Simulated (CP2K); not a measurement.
# UHF/STO-3G run of HO2 (hydroperoxy)

Aim: the vertical ionisation energy of HO2 (hydroperoxy) at UHF/STO-3G, from 2 runs. 

Program for the calculation: CP2K 2026.2.

3 further runs of the same task are left out: 3 that didn't finish.

### 1 The structure to begin with

The species is HO2 (3 atoms), meant as a doublet with charge 0. SMILES: `[O]O`. The coordinates come from a PBE0-D4/def2-TZVP relaxation.

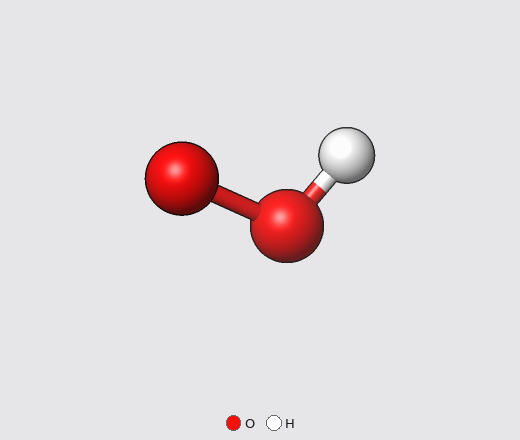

The structure, seen from a chosen angle (oxygen red, hydrogen white).

### 2 A single-point energy at UHF/STO-3G

Contents of run.inp:

```
&GLOBAL
   PROJECT run
   RUN_TYPE ENERGY
   PRINT_LEVEL MEDIUM
&END GLOBAL

&FORCE_EVAL
   METHOD QUICKSTEP
   &DFT
      BASIS_SET_FILE_NAME ./sto_3g.basis
      POTENTIAL_FILE_NAME POTENTIAL
      MULTIPLICITY 2
      SPIN_POLARIZED T
      &QS
         METHOD GAPW
         EPS_DEFAULT 1.0E-10
      &END QS
      &MGRID
         CUTOFF 280
         REL_CUTOFF 50
         NGRIDS 4
      &END MGRID
      &POISSON
         PERIODIC NONE
         POISSON_SOLVER WAVELET
      &END POISSON
      &SCF
         SCF_GUESS ATOMIC
         EPS_SCF 1.0E-06
         MAX_SCF 40
         &OT
            MINIMIZER CG
            PRECONDITIONER FULL_SINGLE_INVERSE
            LINESEARCH 3PNT
         &END OT
         &OUTER_SCF
            EPS_SCF 1.0E-06
            MAX_SCF 10
         &END OUTER_SCF
      &END SCF
      &XC
         &XC_FUNCTIONAL NONE
         &END XC_FUNCTIONAL
         &HF
            FRACTION 1
            &SCREENING
               EPS_SCHWARZ 1.0E-10
            &END SCREENING
            &MEMORY
               MAX_MEMORY 1050
            &END MEMORY
         &END HF
      &END XC
      &PRINT
         &MOMENTS
            PERIODIC F
            REFERENCE COM
            MAX_MOMENT 1
         &END MOMENTS
         &MO_CUBES
            NLUMO 5
            NHOMO -1
            WRITE_CUBE F
         &END MO_CUBES
         &LOWDIN ON
         &END LOWDIN
         &HIRSHFELD OFF
         &END HIRSHFELD
      &END PRINT
   &END DFT
   &SUBSYS
      &CELL
         ABC 11.5 11.5 11.5
         PERIODIC NONE
      &END CELL
      &COORD
         SCALED T
         O    0.45848522   0.56628261   0.48843696
         O    0.46810348   0.45312174   0.48115087
         H    0.54151478   0.43371739   0.51884913
      &END COORD
      &KIND O
         BASIS_SET STO-3G
         POTENTIAL ALL
         LEBEDEV_GRID 194
         RADIAL_GRID 100
      &END KIND
      &KIND H
         BASIS_SET STO-3G
         POTENTIAL ALL
         LEBEDEV_GRID 194
         RADIAL_GRID 100
      &END KIND
   &END SUBSYS
&END FORCE_EVAL
```

On the command line:

```
$ OMP_NUM_THREADS=1 cp2k.psmp -i run.inp -o run.out
```

What it wrote:

```text
CP2K| version string:                                       CP2K version 2026.2
 CP2K| Input file name                                                   run.inp

 GLOBAL| Basis set file name                                      ./sto_3g.basis
 GLOBAL| Potential file name                                           POTENTIAL
 GLOBAL| Coordinate file name                                      __STD_INPUT__
 GLOBAL| Method name                                                        CP2K
 GLOBAL| Project name                                                        run
 GLOBAL| Run type                                                         ENERGY
 GLOBAL| FFT library                                                       FFTW3
 GLOBAL| Diagonalization library                                       ScaLAPACK
 GLOBAL| Global print level                                               MEDIUM
 GLOBAL| Total number of message passing processes                             1
 GLOBAL| Number of threads for this process                                    1
 GLOBAL| CPU model name                                                  UNKNOWN

 CELL| Volume [angstrom^3]:                                          1520.875000
 CELL| Vector a [angstrom]:      11.500     0.000     0.000   |a| =    11.500000
 CELL| Vector b [angstrom]:       0.000    11.500     0.000   |b| =    11.500000
 CELL| Vector c [angstrom]:       0.000     0.000    11.500   |c| =    11.500000
 CELL| Angle (b,c), alpha [degree]:                                    90.000000
 CELL| Angle (a,c), beta  [degree]:                                    90.000000
 CELL| Angle (a,b), gamma [degree]:                                    90.000000
 CELL| Numerically orthorhombic:                                             YES
 CELL| Periodicity                                                          NONE

 GENERATE|  Preliminary Number of Bonds generated:                             0
 GENERATE|  Achieved consistency in connectivity generation.

 DFT| Spin unrestricted (spin-polarized) Kohn-Sham calculation               UKS
 DFT| Multiplicity                                                             2
 DFT| Number of spin states                                                    2
 DFT| Charge                                                                   0
 DFT| Self-interaction correction (SIC)                                       NO
 DFT| Cutoffs: density                                              1.000000E-10
 DFT|          gradient                                             1.000000E-10
 DFT|          tau                                                  1.000000E-10
 DFT|          cutoff_smoothing_range                               0.000000E+00
 DFT| XC density smoothing                                                  NONE
 DFT| XC derivatives                                                          PW

 FUNCTIONAL| NO EXCHANGE-CORRELATION FUNCTIONAL USED.

 QS| Method:                                                                GAPW
 QS| Density plane wave grid type                        NON-SPHERICAL FULLSPACE
 QS| Number of grid levels:                                                    4
 QS| Density cutoff [a.u.]:                                                140.0
 QS| Multi grid cutoff [a.u.]: 1) grid level                               140.0
 QS|                           2) grid level                                46.7
 QS|                           3) grid level                                15.6
 QS|                           4) grid level                                 5.2
 QS| Grid level progression factor:                                          3.0
 QS| Relative density cutoff [a.u.]:                                        25.0
 QS| Interaction thresholds: eps_pgf_orb:                                1.0E-05
 QS|                         eps_filter_matrix:                          0.0E+00
 QS|                         eps_core_charge:                            1.0E-12
 QS|                         eps_rho_gspace:                             1.0E-10
 QS|                         eps_rho_rspace:                             1.0E-10
 QS|                         eps_gvg_rspace:                             1.0E-05
 QS|                         eps_ppl:                                    1.0E-02
 QS|                         eps_ppnl:                                   1.0E-07
 QS| GAPW|      One center basis from orbital basis primitives
 QS| GAPW|                   eps_fit:                                    1.0E-04
 QS| GAPW|                   eps_iso:                                    1.0E-12
 QS| GAPW|                   eps_svd:                                    1.0E-08
 QS| GAPW|                   eps_cpc:                                    1.0E-10
 QS| GAPW|   atom-r-grid: quadrature:                                     GC_LOG
 QS| GAPW|      atom-s-grid:  max l :                                          2
 QS| GAPW|      max_l_rho0 :                                                   2
 QS| GAPW|      At least one kind is NOT PAW, i.e. it has only soft AO
 QS| GAPW|      The NOT PAW atoms are treated fully GPW

 ATOMIC KIND INFORMATION

  1. Atomic kind: O                                     Number of atoms:       2

     Orbital Basis Set                                                    STO-3G

       Number of orbital shell sets:                                           2
       Number of orbital shells:                                               3
[... 159 lines left out ...]
                  Iteration          Convergence                     Energy [au]
[... 3 lines left out ...]
 Energy components [Hartree]           Total Energy ::          -73.388708147594
                                        Band Energy ::          -38.091056087404
                                     Kinetic Energy ::           73.444967102318
                                   Potential Energy ::         -146.833675249912
[... 1 line left out ...]
                                        Core Energy ::         -102.879355650045
                                          XC Energy ::           -7.941146800532
                                     Coulomb Energy ::           37.431794302983
[... 20 lines left out ...]
                  Iteration          Convergence                     Energy [au]
[... 3 lines left out ...]
 Energy components [Hartree]           Total Energy ::           -0.388234892724
                                        Band Energy ::           -0.199792317294
                                     Kinetic Energy ::            0.760031879922
                                   Potential Energy ::           -1.148266772646
[... 1 line left out ...]
                                        Core Energy ::           -0.466581850378
                                          XC Energy ::           -0.308963975647
                                     Coulomb Energy ::            0.387310933301
[... 44 lines left out ...]
  Step     Update method      Time    Convergence         Total energy    Change
[... 19 lines left out ...]
  Core Hamiltonian energy:                                    -10.88185308347617
  Hartree energy:                                              39.72443268304847
  Exchange-correlation energy:                                  0.00000000000000
  Hartree-Fock Exchange energy:                               -17.01205698706574
[... 4 lines left out ...]
  Total energy:                                              -148.17048390226441
[... 1 line left out ...]
  outer SCF iter =    1 RMS gradient =   0.83E-03 energy =       -148.1704839023
[... 11 lines left out ...]
  Step     Update method      Time    Convergence         Total energy    Change
[... 18 lines left out ...]
  Core Hamiltonian energy:                                    -10.96243023649679
  Hartree energy:                                              39.79391069250602
  Exchange-correlation energy:                                  0.00000000000000
  Hartree-Fock Exchange energy:                               -16.98148525963652
[... 4 lines left out ...]
  Total energy:                                              -148.19104400286270
[... 1 line left out ...]
  outer SCF iter =    2 RMS gradient =   0.37E-02 energy =       -148.1910440029
[... 11 lines left out ...]
  Step     Update method      Time    Convergence         Total energy    Change
[... 18 lines left out ...]
  Core Hamiltonian energy:                                    -10.96460849536009
  Hartree energy:                                              39.79359740391615
  Exchange-correlation energy:                                  0.00000000000000
  Hartree-Fock Exchange energy:                               -16.98341126314820
[... 4 lines left out ...]
  Total energy:                                              -148.19189055084561
[... 1 line left out ...]
  outer SCF iter =    3 RMS gradient =   0.12E-04 energy =       -148.1918905508
[... 11 lines left out ...]
  Step     Update method      Time    Convergence         Total energy    Change
  ------------------------------------------------------------------------------
     1 OT CG       0.64E-01    1.6     0.00003307      -148.1918905491  1.78E-09
     - OT LS       0.32E-01    0.6                     -148.1918905483
     - OT LS       0.30E-01    0.6                     -148.1918905521
[... 78 lines of this table left out ...]
    28 OT CG       0.35E-01    0.8     0.00000087      -148.1918905797 -5.77E-12

  *** SCF run converged in    28 steps ***

  Electronic density on regular grids:        -12.4302609375        4.5697390625
  Core density on regular grids:                1.0000000001      -15.9999999999
  Hard and soft densities (Lebedev):          -17.2879961030      -12.7181991429
  Total Rho_soft + Rho1_hard - Rho1_soft      -17.0000578976
  Total charge density (r-space):             -16.0000578976
  Total Rho_soft + Rho0_soft (g-space):        -0.0000579370

  Overlap energy of the core charge distribution:               0.00000003097256
  Self energy of the core charge distribution:               -147.23071441460647
  Core Hamiltonian energy:                                    -10.96462043977047
  Hartree energy:                                              39.79361523668021
  Exchange-correlation energy:                                  0.00000000000000
  Hartree-Fock Exchange energy:                               -16.98340900413378

  GAPW| Exc from hard and soft atomic rho1:                     0.00000000000000
  GAPW| local Eh = 1 center integrals:                        -12.80676198888976

  Total energy:                                              -148.19189057974771

  outer SCF iter =    4 RMS gradient =   0.87E-06 energy =       -148.1918905797
  outer SCF loop converged in   4 iterations or  436 steps

  Integrated spin density:                                          0.9999943358
  Integrated absolute spin density:                                 1.0603434181
  Ideal and single determinant S**2 :                    0.750000       0.753466

 !-----------------------------------------------------------------------------!
                     Mulliken Population Analysis

 #  Atom  Element  Kind  Atomic population (alpha,beta) Net charge  Spin moment
       1     O        1         4.495009     3.525082    -0.020091     0.969926
       2     O        1         4.114525     4.076560    -0.191086     0.037965
       3     H        2         0.390466     0.398357     0.211177    -0.007891
 # Total charge and spin        9.000000     8.000000     0.000000     1.000000

 !-----------------------------------------------------------------------------!

 LOWDIN POPULATION ANALYSIS

 #  Atom  Element  Kind  Atomic population (alpha,beta) Net charge  Spin moment
       1     O        1         4.494580     3.535232    -0.029812     0.959348
       2     O        1         4.081480     4.034201    -0.115681     0.047279
       3     H        2         0.423940     0.430567     0.145494    -0.006627
 # Total charge and spin        9.000000     8.000000     0.000000     1.000000

 ELECTRIC/MAGNETIC MOMENTS
  Reference Point [Bohr]             10.12015332     11.02634538     10.55806910
  Charges
    Electronic=    -17.00000000    Core=    17.00000000    Total=     0.00000000
  Dipoles are based on the traditional operator.
  Dipole moment [Debye]
    X=  0.1325077E+01 Y= -0.4353326E+00 Z=  0.6710632E+00  Total=      1.5477945

  Eigenvalues of the occupied subspace spin            1
 ---------------------------------------------
     -20.36293868    -20.35842624     -1.49724167     -1.10309508
      -0.65587244     -0.63670296     -0.54247185     -0.38958396
      -0.38846902
 Fermi Energy [eV] :  -10.570780

  Eigenvalues of the occupied subspace spin            2
 ---------------------------------------------
     -20.36068118    -20.33172276     -1.43619788     -1.00459620
      -0.63488942     -0.51726111     -0.46392940     -0.35450549
 Fermi Energy [eV] :   -9.646585

  Using OT eigensolver for additional unoccupied orbitals spin            1
  Lowest Eigenvalues of the unoccupied subspace spin            1
 -----------------------------------------------------
 OT| Eigensolver reached convergence in 1 iterations
       0.55181102      0.63437848

  Using OT eigensolver for additional unoccupied orbitals spin            2
  Lowest Eigenvalues of the unoccupied subspace spin            2
 -----------------------------------------------------
 OT| Eigensolver reached convergence in 1 iterations
       0.33397689      0.57210069      0.65804987

 HOMO - LUMO gap [eV] :   25.586321
 HOMO - LUMO gap [eV] :   18.734558

 ENERGY| Total FORCE_EVAL ( QS ) energy [hartree]           -148.191890579747707

 MEMORY| Estimated peak process memory [MiB]                                 712

 -------------------------------------------------------------------------------
 ----                             MULTIGRID INFO                            ----
 -------------------------------------------------------------------------------
 count for grid        1:            487          cutoff [a.u.]          140.00
 count for grid        2:            138          cutoff [a.u.]           46.67
 count for grid        3:             31          cutoff [a.u.]           15.56
 count for grid        4:              4          cutoff [a.u.]            5.19
 total gridlevel count  :            660

 -------------------------------------------------------------------------------
 -                                                                             -
 -                                T I M I N G                                  -
 -                                                                             -
 -------------------------------------------------------------------------------
 SUBROUTINE                       CALLS  ASD         SELF TIME        TOTAL TIME
                                MAXIMUM       AVERAGE  MAXIMUM  AVERAGE  MAXIMUM
 CP2K                                 1  1.0    0.026    0.026  308.228  308.228
 qs_energies                          1  2.0    0.000    0.000  307.735  307.735
 scf_env_do_scf                       1  3.0    0.001    0.001  307.260  307.260
 scf_env_do_scf_inner_loop          436  4.0    0.036    0.036  304.341  304.341
 qs_ks_update_qs_env                440  5.0    0.003    0.003  197.220  197.220
 rebuild_ks_matrix                  436  6.0    0.001    0.001  197.197  197.197
 qs_ks_build_kohn_sham_matrix       436  7.0    0.062    0.062  197.196  197.196
 fft_wrap_pw1pw2                   7011  8.8    0.104    0.104  193.581  193.581
 fft_wrap_pw1pw2_140               3501  9.8    1.105    1.105  180.064  180.064
 pw_poisson_solve                   436  8.0    5.590    5.590  132.792  132.792
 fft3d_s                           7012 10.8  111.322  111.322  111.347  111.347
 qs_rho_update_rho_low              437  5.0    0.007    0.007  106.849  106.849
 calculate_rho_elec                 874  6.0    4.751    4.751  106.798  106.798
 density_rs2pw                      874  7.0    0.045    0.045  100.443  100.443
 ps_wavelet_solve                   436  9.0   70.252   70.252   70.877   70.877
 -------------------------------------------------------------------------------

 -------------------------------------------------------------------------------
```

Wall time 5.1 min (1 thread of Arm Neoverse V1, shared host); peak memory 0.75 GiB.

(Continued in part 2 of 2.)
